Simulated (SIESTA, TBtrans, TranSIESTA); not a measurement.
# stilbenedithiolate between two C chains: electron transport

A study of how the conductance of stilbenedithiolate between two C chains changes with the level of theory. The current runs along the third cell vector; the first and last atoms are layers of the leads.

Method: PBE, numerical atomic orbitals (DZP), PseudoDojo norm-conserving files converted to PSML; other levels are named step by step, in the first sound run; inputs show where later runs differ, in SIESTA 5.4.2, TranSIESTA 5.4.2 and TBtrans 5.4.2.

### Step 1. Starting point

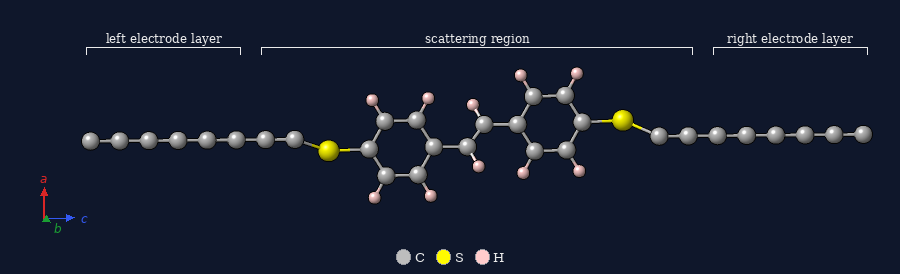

The starting structure, seen from the side, with the c axis across the page (carbon light grey, sulfur yellow, hydrogen pink).

The cell holds 42 atoms: 30 C, 2 S and 10 H. Cell: a = 11.974 Å, b = 9.311 Å, c = 35.186 Å, α = 90.0°, β = 90.0°, γ = 90.0°. Regions: left electrode layer, 6 atoms (6 C); scattering region, 30 atoms (18 C, 2 S and 10 H); right electrode layer, 6 atoms (6 C). Vacuum lies along a and b. The structure's axis is c.

Structure file:

```xyz
42
Lattice="11.9744 0.0000 0.0000 0.0000 9.3112 0.0000 0.0000 0.0000 35.1859" Properties=species:S:1:pos:R:3
C     5.9872    4.6556    0.6400
C     5.9872    4.6556    1.9200
C     5.9872    4.6556    3.2000
C     5.9872    4.6556    4.4800
C     5.9872    4.6556    5.7600
C     5.9872    4.6556    7.0400
C     5.9872    4.6556    8.3200
C     5.9872    4.6556    9.6000
S     5.4254    4.0725   11.1514
C     5.4932    4.1725   12.9258
H     7.6481    4.3392   13.0312
H     3.3518    4.0154   13.1727
C     6.7158    4.2962   13.5885
C     4.3138    4.1150   13.6701
C     6.7575    4.3670   14.9856
C     4.3560    4.1870   15.0666
H     7.7216    4.4833   15.4748
H     3.4225    4.1419   15.6234
C     5.5788    4.3010   15.7389
C     5.5767    4.4025   17.2049
H     7.3156    3.2500   17.5686
H     4.7595    4.9797   17.6307
C     6.4987    3.8278   17.9945
C     6.4967    3.9293   19.4605
H     8.6538    4.0750   19.5771
H     4.3545    3.7407   19.7244
C     7.7197    4.0374   20.1333
C     5.3179    3.8631   20.2136
C     7.7617    4.1085   21.5298
C     5.3592    3.9335   21.6107
H     8.7244    4.1972   22.0279
H     4.4283    3.8732   22.1687
C     6.5811    4.0649   22.2733
S     6.6500    4.1459   24.0486
C     5.9872    4.6556   25.5859
C     5.9872    4.6556   26.8659
C     5.9872    4.6556   28.1459
C     5.9872    4.6556   29.4259
C     5.9872    4.6556   30.7059
C     5.9872    4.6556   31.9859
C     5.9872    4.6556   33.2659
C     5.9872    4.6556   34.5459
```

### Step 2. Bulk run of the lead

First the electrode alone: a periodic run of one principal layer, saved for the self-energies. Its Fermi level is the reference for all that follows.

ELEC.fdf

```
SystemLabel ELEC
NumberOfAtoms 6
NumberOfSpecies 3
%block ChemicalSpeciesLabel
  1 6 C
  2 16 S
  3 1 H
%endblock ChemicalSpeciesLabel
LatticeConstant 1.0 Ang
%block LatticeVectors
  11.974378 0.000000 0.000000
  0.000000 9.311246 0.000000
  0.000000 0.000000 7.680000
%endblock LatticeVectors
AtomicCoordinatesFormat Ang
%block AtomicCoordinatesAndAtomicSpecies
  5.987189 4.655623 0.640000 1
  5.987189 4.655623 1.920000 1
  5.987189 4.655623 3.200000 1
  5.987189 4.655623 4.480000 1
  5.987189 4.655623 5.760000 1
  5.987189 4.655623 7.040000 1
%endblock AtomicCoordinatesAndAtomicSpecies
XC.Functional GGA
XC.Authors PBE
PAO.BasisSize DZP
PAO.EnergyShift 0.01 Ry
PAO.SplitNorm 0.15
Mesh.Cutoff 250 Ry
ElectronicTemperature 300 K
Spin non-polarized
MaxSCFIterations 200
SCF.MustConverge true
SCF.DM.Tolerance 0.0001
SCF.H.Tolerance 0.001 eV
SCF.Mixer.Method Pulay
SCF.Mixer.Weight 0.1
SCF.Mixer.History 10
WriteMullikenPop 1
%block kgrid.MonkhorstPack
  1 0 0 0.0
  0 1 0 0.0
  0 0 40 0.0
%endblock kgrid.MonkhorstPack
Diag.ParallelOverK true
TS.HS.Save true
```

The run is started by

```console
$ OMP_NUM_THREADS=1 mpirun -n 2 siesta ELEC.fdf > dzp.lead.out
```

What it wrote:

```text
[set-up: chosen lines alone; mixer, timer, moment and ruler lines and repeats of a warning are left out throughout]
                           *  WELCOME TO SIESTA  *
reinit: Reading from file ELEC.fdf
reinit: System Label: ELEC
%block PAO.Basis                 # Define Basis set
# WARNING: This information might be incomplete!
C                     2                    # Species label, number of l-shells
 n=2   0   2                         # n, l, Nzeta
   4.484      3.048
   1.000      1.000
 n=2   1   2 P   1                   # n, l, Nzeta, Polarization, NzetaPol
   5.436      3.692
   1.000      1.000
S                     2                    # Species label, number of l-shells
 n=3   0   2                         # n, l, Nzeta
   4.449      3.085
   1.000      1.000
 n=3   1   2 P   1                   # n, l, Nzeta, Polarization, NzetaPol
   5.501      3.851
   1.000      1.000
H                     1                    # Species label, number of l-shells
 n=1   0   2 P   1                   # n, l, Nzeta, Polarization, NzetaPol
   5.233      3.529
   1.000      1.000
%endblock PAO.Basis
siesta: System type = chain
initatomlists: Number of atoms, orbitals, and projectors:      6    78    48
redata: Spin configuration                          = none
redata: Mesh Cutoff                                 =   250.0000 Ry
redata: Max. number of SCF Iter                     =      200
Total number of electrons:    24.000000
siesta: k-grid: Number of k-points = 21
Attempting to read DM from file... Failed...
InitMesh: MESH = 120 x 90 x 80 = 864000
InitMesh: Mesh cutoff (required, used) =   250.000   258.209 Ry
[...]
iscf     Eharris(eV)        E_KS(eV)     FreeEng(eV)     dDmax    Ef(eV) dHmax(eV)
   scf:    1     -981.217884     -973.692768     -973.696453  1.930717 -6.344980  3.833906
   scf:    2     -973.997893     -973.847386     -973.851071  0.010754 -6.101370  3.258448
   scf:    3     -974.534932     -974.262692     -974.266372  0.067549 -4.758648  0.082449
   scf:    4     -974.116295     -974.200585     -974.204268  0.031307 -5.415578  1.288339
   scf:    5     -974.304426     -974.263118     -974.266799  0.028345 -4.835402  0.020257
   scf:    6     -974.263131     -974.263125     -974.266805  0.000113 -4.832021  0.013970
mix: Pulay -- inversion failed, > SVD [rank/size] 2 / 5
   scf:    7     -974.263136     -974.263132     -974.266812  0.000325 -4.825581  0.000212
   scf:    8     -974.263132     -974.263132     -974.266812  0.000006 -4.825633  0.000147
SCF Convergence by DM+H criterion
max |DM_out - DM_in|         :     0.0000058666
max |H_out - H_in|      (eV) :     0.0001469137
SCF cycle converged after 8 iterations
[...]
siesta: E_KS(eV) =             -974.2631
[...]
Max    0.004487    constrained
[...]
siesta: Final energy (eV):
siesta:  Band Struct. =    -314.374352
siesta:       Kinetic =     656.707700
siesta:       Hartree =    1468.600569
siesta:         Edftu =       0.000000
siesta:       Eso     =       0.000000
siesta:    Ext. field =       0.000000
siesta:         Exch. =    -314.771130
siesta:         Corr. =     -28.551897
siesta:     Bulk bias =       0.000000
siesta:   Exch.-corr. =    -343.323027
siesta:  Ion-electron =   -3534.724143
siesta:       Ion-ion =     778.475768
siesta:       Ekinion =       0.000000
siesta: D3 dispersion =       0.000000
siesta:         Total =    -974.263132
siesta:         Fermi =      -4.825633
[...]
WARNING: BASIS_ENTHALPY and BASIS_HARRIS_ENTHALPY files are deprecated. They will be removed in future releases.
[...]
Mulliken Atomic Populations:
Atom #   charge [q] valence [e]  Species
     1     0.000024    3.999976  C
     2    -0.000048    4.000048  C
     3     0.000024    3.999976  C
     4     0.000024    3.999976  C
     5    -0.000048    4.000048  C
     6     0.000024    3.999976  C
--------------------
 Total     0.000000
[...]
Job completed
Job completed
```

Run time: 4.8 s. Hardware: 2 MPI ranks of Arm Neoverse V1, shared host; peak memory 0.44 GiB.

Numbers from this step:

| Item | Value |
| --- | --- |
| free energy | -974.2668 eV |
| Fermi energy | -4.826 eV |
| orbitals | 78 |
| largest coupling past the next principal layer | 0 eV |

SIESTA lists orbital radii in bohr. The longest on the lead's atoms, 5.44 bohr, is 2.88 Å, so two such orbitals overlap up to 5.75 Å; the nearest atoms of layers two apart are 8.96 Å apart. The projectors of the pseudopotentials let the Hamiltonian reach a little farther than the overlap.

A principal layer may touch only the next one. The stored Hamiltonian has no element past the next layer.

### Step 3. Self-consistent junction, 0 V, case PBE, DZP

This step: PBE, numerical atomic orbitals (DZP), PseudoDojo norm-conserving files converted to PSML; open system by non-equilibrium Green functions (TranSIESTA 5.4.2).

The scattering region is made self-consistent with the leads attached; the density comes from a contour in the complex plane, and the charge is free to flow in or out.

DEV.fdf

```
SystemLabel DEV
NumberOfAtoms 42
NumberOfSpecies 3
%block ChemicalSpeciesLabel
  1 6 C
  2 16 S
  3 1 H
%endblock ChemicalSpeciesLabel
LatticeConstant 1.0 Ang
%block LatticeVectors
  11.974378 0.000000 0.000000
  0.000000 9.311246 0.000000
  0.000000 0.000000 35.185890
%endblock LatticeVectors
AtomicCoordinatesFormat Ang
%block AtomicCoordinatesAndAtomicSpecies
  5.987189 4.655623 0.640000 1
  5.987189 4.655623 1.920000 1
  5.987189 4.655623 3.200000 1
  5.987189 4.655623 4.480000 1
  5.987189 4.655623 5.760000 1
  5.987189 4.655623 7.040000 1
  5.987189 4.655623 8.320000 1
  5.987189 4.655623 9.600000 1
  5.425387 4.072545 11.151418 2
  5.493196 4.172530 12.925766 1
  7.648137 4.339167 13.031199 3
  3.351806 4.015386 13.172733 3
  6.715841 4.296193 13.588532 1
  4.313808 4.114984 13.670142 1
  6.757464 4.367049 14.985580 1
  4.355990 4.187022 15.066626 1
  7.721579 4.483346 15.474788 3
  3.422513 4.141929 15.623378 3
  5.578767 4.300987 15.738896 1
  5.576734 4.402470 17.204891 1
  7.315645 3.250000 17.568635 3
  4.759476 4.979668 17.630708 3
  6.498747 3.827812 17.994461 1
  6.496661 3.929284 19.460467 1
  8.653821 4.075040 19.577103 3
  4.354455 3.740674 19.724411 3
  7.719670 4.037420 20.133280 1
  5.317852 3.863065 20.213591 1
  7.761675 4.108465 21.529827 1
  5.359232 3.933502 21.610675 1
  8.724378 4.197209 22.027930 3
  4.428283 3.873244 22.168679 3
  6.581135 4.064915 22.273311 1
  6.650026 4.145853 24.048593 2
  5.987189 4.655623 25.585890 1
  5.987189 4.655623 26.865890 1
  5.987189 4.655623 28.145890 1
  5.987189 4.655623 29.425890 1
  5.987189 4.655623 30.705890 1
  5.987189 4.655623 31.985890 1
  5.987189 4.655623 33.265890 1
  5.987189 4.655623 34.545890 1
%endblock AtomicCoordinatesAndAtomicSpecies
XC.Functional GGA
XC.Authors PBE
PAO.BasisSize DZP
PAO.EnergyShift 0.01 Ry
PAO.SplitNorm 0.15
Mesh.Cutoff 250 Ry
ElectronicTemperature 300 K
Spin non-polarized
MaxSCFIterations 200
SCF.MustConverge true
SCF.DM.Tolerance 0.002
SCF.H.Tolerance 0.03 eV
TS.SCF.DM.Tolerance 0.0001
TS.SCF.H.Tolerance 2.205e-04 Ry
SCF.Mixer.Method Pulay
SCF.Mixer.Weight 0.1
SCF.Mixer.History 10
WriteMullikenPop 1
%block kgrid.MonkhorstPack
  1 0 0 0.0
  0 1 0 0.0
  0 0 5 0.0
%endblock kgrid.MonkhorstPack
%block TS.Elecs
  Left
  Right
%endblock TS.Elecs
%block TS.Elec.Left
  HS ELEC.TSHS
  chemical-potential Left
  semi-inf-direction -A3
  electrode-position 1
  bulk true
  Eta 0.0001 eV
  Out-of-core true
  tbt.Out-of-core false
%endblock TS.Elec.Left
%block TS.Elec.Right
  HS ELEC.TSHS
  chemical-potential Right
  semi-inf-direction +A3
  electrode-position end -1
  bulk true
  Eta 0.0001 eV
  Out-of-core true
  tbt.Out-of-core false
%endblock TS.Elec.Right
%block TS.ChemPots
  Left
  Right
%endblock TS.ChemPots
%block TS.ChemPot.Left
  mu V/2
  contour.eq
    begin
      C-Left
      T-Left
    end
%endblock TS.ChemPot.Left
%block TS.Contour.C-Left
  part circle
  from -40.0 eV + V/2 to -10 kT + V/2
  points 25
  method g-legendre
%endblock TS.Contour.C-Left
%block TS.Contour.T-Left
  part tail
  from prev to inf
  points 10
  method g-fermi
%endblock TS.Contour.T-Left
%block TS.ChemPot.Right
  mu -V/2
  contour.eq
    begin
      C-Right
      T-Right
    end
%endblock TS.ChemPot.Right
%block TS.Contour.C-Right
  part circle
  from -40.0 eV - V/2 to -10 kT - V/2
  points 25
  method g-legendre
%endblock TS.Contour.C-Right
%block TS.Contour.T-Right
  part tail
  from prev to inf
  points 10
  method g-fermi
%endblock TS.Contour.T-Right
TS.Elecs.Neglect.Principal true
TS.Contours.Eq.Pole 2.5 eV
%block TS.Contours.nEq
  neq
%endblock TS.Contours.nEq
%block TS.Contour.nEq.neq
  part line
  from -|V|/2 - 5 kT to |V|/2 + 5 kT
  delta 0.02 eV
  method mid-rule
%endblock TS.Contour.nEq.neq
SaveElectrostaticPotential true
DM.UseSaveDM true
SolutionMethod transiesta
TS.Voltage 0 eV
TS.SCF.dQ.Converge false
TS.Contours.nEq.Eta 0.005 eV
```

The run is started by

```console
$ OMP_NUM_THREADS=1 mpirun -n 2 siesta DEV.fdf > dzp.scf0.out
```

What it wrote:

```text
[set-up: chosen lines alone; mixer, timer, moment and ruler lines and repeats of a warning are left out throughout]
                           *  WELCOME TO SIESTA  *
reinit: Reading from file DEV.fdf
reinit: System Label: DEV
# WARNING: This information might be incomplete!
siesta: System type = chain
initatomlists: Number of atoms, orbitals, and projectors:     42   466   326
redata: Spin configuration                          = none
redata: Mesh Cutoff                                 =   250.0000 Ry
redata: Max. number of SCF Iter                     =      200
Total number of electrons:   142.000000
siesta: k-grid: Number of k-points = 3
ts: Voltage                                         =    0.0000 Volts
ts: Electronic temperature                          =  300.000000 K
ts: Solution method                                 =    BTD
ts:           >> Electrodes <<
ts: >> Left
ts:   Semi-infinite direction for electrode         = negative wrt. E3
ts:   Chemical shift                                =    0.000000 eV
ts:   Electronic temperature                        =  300.000000 K
ts:   Bulk H, S in electrode region                 =    T
ts: >> Right
ts:   Semi-infinite direction for electrode         = positive wrt. E3
ts:   Chemical shift                                =    0.000000 eV
ts:   Electronic temperature                        =  300.000000 K
ts:   Bulk H, S in electrode region                 =    T
ts:            >> Residual contour <<
ts:    Number of poles                              =   16
ts:          >> Equilibrium contour <<
 Left principal cell is perfect!
 Right principal cell is perfect!
Attempting to read DM, EDM from TSDE file... Failed...
Attempting to read DM from file... Failed...
transiesta: Initialization run using siesta
InitMesh: MESH = 120 x 90 x 360 = 3888000
InitMesh: Mesh cutoff (required, used) =   250.000   258.209 Ry
[...]
iscf     Eharris(eV)        E_KS(eV)     FreeEng(eV)     dDmax    Ef(eV) dHmax(eV)
   scf:    1    -5609.067229    -5617.891427    -5617.891428  1.933346 -5.637235 17.323913
   scf:    2    -5640.660368    -5634.637598    -5634.637598  0.218242 -5.886298  5.863406
   scf:    3    -5637.672951    -5636.236834    -5636.236834  0.024814 -5.717570  4.281921
   scf:    4    -5640.179154    -5638.728727    -5638.728727  0.074169 -5.205066  1.697366
   scf:    5    -5639.396752    -5639.126298    -5639.126299  0.037119 -4.924965  1.193166
   scf:    6    -5639.264411    -5639.203094    -5639.203095  0.011246 -4.813231  0.714272
   scf:    7    -5639.296610    -5639.261749    -5639.261749  0.011590 -4.697225  0.221872
   scf:    8    -5639.272595    -5639.269010    -5639.269010  0.002621 -4.700228  0.159731
   scf:    9    -5639.273628    -5639.271658    -5639.271658  0.001918 -4.694628  0.068857
   scf:   10    -5639.272869    -5639.272382    -5639.272382  0.001530 -4.701256  0.053416
   scf:   11    -5639.272906    -5639.272711    -5639.272712  0.001214 -4.702255  0.013085
SCF Convergence by DM+H criterion
max |DM_out - DM_in|         :     0.0012144371
max |H_out - H_in|      (eV) :     0.0130851172
SCF cycle converged after 11 iterations
[...]
*  WELCOME TO TRANSIESTA  *
[...]
transiesta: Charge distribution, target =    142.00000
Total charge                  [Q]  :    142.00000
Device                        [D]  :     92.22392
Left                          [E1] :    22.50328
Left                 / device [C1] :     1.58929
Right                         [E2] :    22.50231
Right                / device [C2] :     1.58834
Other                         [O]  :      1.59285
Excess charge                [dQ]  : -3.41061E-13
ts-q:         D        E1        C1        E2        C2         dQ
ts-q:    92.621    22.503     1.494    22.502     1.493  0.207E+00
[...]
iscf     Eharris(eV)        E_KS(eV)     FreeEng(eV)     dDmax    Ef(eV) dHmax(eV)
ts-scf:    1    -6876.879477    -6873.779245    -6873.779245  0.247910 -4.702255  1.929157
ts-q:    92.112    22.503     1.422    22.502     1.421 -0.448E+00
ts-scf:    2    -6849.963662    -6862.666190    -6862.666190  0.227660 -4.702255  2.800359
ts-q:    92.313    22.503     1.552    22.502     1.551  0.136E-01
ts-scf:    3    -6879.671324    -6871.330248    -6871.330248  0.193620 -4.702255  0.264953
ts-q:    92.243    22.503     1.566    22.502     1.565 -0.273E-01
ts-scf:    4    -6869.960437    -6870.665660    -6870.665660  0.044309 -4.702255  0.188262
ts-q:    92.282    22.503     1.570    22.502     1.570  0.203E-01
ts-scf:    5    -6871.868119    -6871.255873    -6871.255873  0.012513 -4.702255  0.143871
ts-q:    92.229    22.503     1.572    22.502     1.569 -0.321E-01
ts-scf:    6    -6869.623399    -6870.459234    -6870.459234  0.028208 -4.702255  0.280447
ts-q:    92.209    22.503     1.571    22.502     1.570 -0.512E-01
ts-scf:    7    -6869.824033    -6870.147825    -6870.147825  0.013167 -4.702255  0.355450
ts-q:    92.235    22.503     1.572    22.502     1.571 -0.233E-01
ts-scf:    8    -6870.991401    -6870.562864    -6870.562864  0.013442 -4.702255  0.167228
ts-q:    92.246    22.503     1.572    22.502     1.571 -0.119E-01
ts-scf:    9    -6870.895327    -6870.726067    -6870.726067  0.004476 -4.702255  0.087804
ts-q:    92.267    22.503     1.572    22.502     1.571  0.899E-02
ts-scf:   10    -6871.336226    -6871.025948    -6871.025948  0.010224 -4.702255  0.058909
ts-q:    92.265    22.503     1.572    22.502     1.571  0.681E-02
ts-scf:   11    -6870.968657    -6870.997927    -6870.997927  0.001496 -4.702255  0.041760
ts-q:    92.260    22.503     1.572    22.502     1.571  0.205E-02
ts-scf:   12    -6870.857025    -6870.928861    -6870.928861  0.002246 -4.702255  0.009696
ts-q:    92.258    22.503     1.572    22.502     1.571 -0.503E-03
ts-scf:   13    -6870.853040    -6870.891685    -6870.891685  0.001230 -4.702255  0.007437
ts-q:    92.259    22.503     1.572    22.502     1.571  0.611E-03
ts-scf:   14    -6870.925554    -6870.908306    -6870.908306  0.000463 -4.702255  0.000273
ts-q:    92.259    22.503     1.572    22.502     1.571  0.740E-03
ts-scf:   15    -6870.912450    -6870.910341    -6870.910341  0.000052 -4.702255  0.000681
SCF Convergence by DM+H criterion
max |DM_out - DM_in|         :     0.0000517157
max |H_out - H_in|      (eV) :     0.0006811664
     Q(TS) - Q(dev)          :     0.0007397234
SCF cycle converged after 15 iterations
[...]
siesta: E_KS(eV) =            -5639.7569
[...]
Max    3.734602    constrained
[...]
Max    3.734602    constrained
[...]
transiesta: Charge distribution, target =    142.00000
Total charge                  [Q]  :    142.00074
Device                        [D]  :     92.25880
Left                          [E1] :    22.50328
Left                 / device [C1] :     1.57219
Right                         [E2] :    22.50231
Right                / device [C2] :     1.57130
Other                         [O]  :      1.59285
Excess charge                [dQ]  :  7.39723E-04
[...]
siesta: Final energy (eV):
siesta:  Band Struct. =   -1878.938270
siesta:       Kinetic =    3663.532099
siesta:       Hartree =   10191.887454
siesta:         Edftu =       0.000000
siesta:       Eso     =       0.000000
siesta:    Ext. field =       0.000000
siesta:         Exch. =   -1825.784045
siesta:         Corr. =    -168.012581
siesta:     Bulk bias =       0.000000
siesta:   Exch.-corr. =   -1993.796627
siesta:  Ion-electron =  -23757.338307
siesta:       Ion-ion =    6255.958481
siesta:       Ekinion =       0.000000
siesta: D3 dispersion =       0.000000
siesta:         Total =   -5639.756900
ts:         E-dN  =       0.000000
ts:     Band Stru =   -1284.621815
ts:       Kinetic =    2370.480435
ts:      Ion-elec =  -23695.440085
ts:         Total =   -6870.910341
siesta:         Fermi =      -4.702255
[...]
WARNING: BASIS_ENTHALPY and BASIS_HARRIS_ENTHALPY files are deprecated. They will be removed in future releases.
[...]
dhscf: Vacuum level (max, mean) =   -0.034758   -0.600694 eV
[...]
Job completed
Job completed
```

Wall time 61 s (2 MPI ranks); peak memory 0.91 GiB.

This step gave:

- orbitals: 466
- excess charge of the open region: 7.40e-4 e

The open region is not held to a fixed charge; it ends 7.4e-4 electron over neutrality, which is small. The largest force on an atom between the electrode layers and over 3 Å from them is 4.8 eV/Å, so this geometry lies far from its minimum at this level.

[end of part 1 of 3]

[Logs are printed without paths, hosts, clocks, repeated set-up lines and the standing remarks that a program may print on its own settings, such as how far it seeks lower states.]

[Hosts, paths, dates, database ids (printed as entryN), source tags and the programs' standing remarks are cut or masked in the printed files.]

[The hand estimate by Mott's formula is printed only where it lies within 25 % of the full integral.]
